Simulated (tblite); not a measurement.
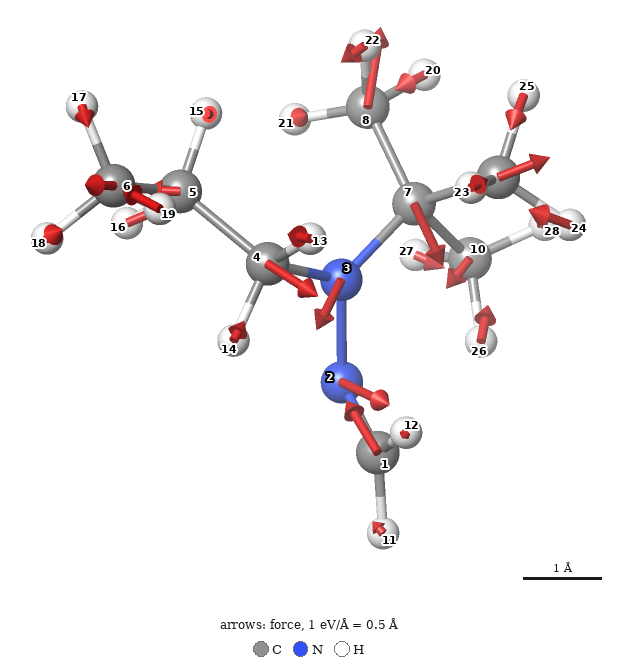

Starting geometry of C$_{8}$H$_{18}$N$_{2}$ with the computed forces as red arrows. The picture is a ball-and-stick view, seen at a tilt.

These are results of tblite, GFN2-xTB geometry optimisation, gas phase, not measurements. 

> Is this structure relaxed? If not, where do the atoms go?

It isn't relaxed: the largest force vector, on a C atom, is 2.40 eV/Å. The final displacements have little in common with the starting forces (cosine between the two patterns 0.26). The energy falls by 44.7 kcal/mol in 178 geometry steps. The largest move after the best rigid fit is that of an H atom, 1.96 Å. Largest moves by element: H 1.96 Å, C 0.80 Å, N 0.44 Å. Near-neighbour distances that change, for instance: N–N 1.443 → 1.321 Å, C–H 1.137 → 1.087 Å, C–C 1.486 → 1.533 Å, C–H 1.117 → 1.085 Å. Bond angles that change, for instance: C–N–N 113.2° → 125.5°, N–N–C 115.3° → 122.2°, H–C–H 114.9° → 108.7°. Among other motions, groups turn about N–N by about 70°, C–C by about 40°, C–C by about 35°. Cost: 1.7 s on 1 thread of AMD EPYC 9R45 96-Core Processor (shared host).
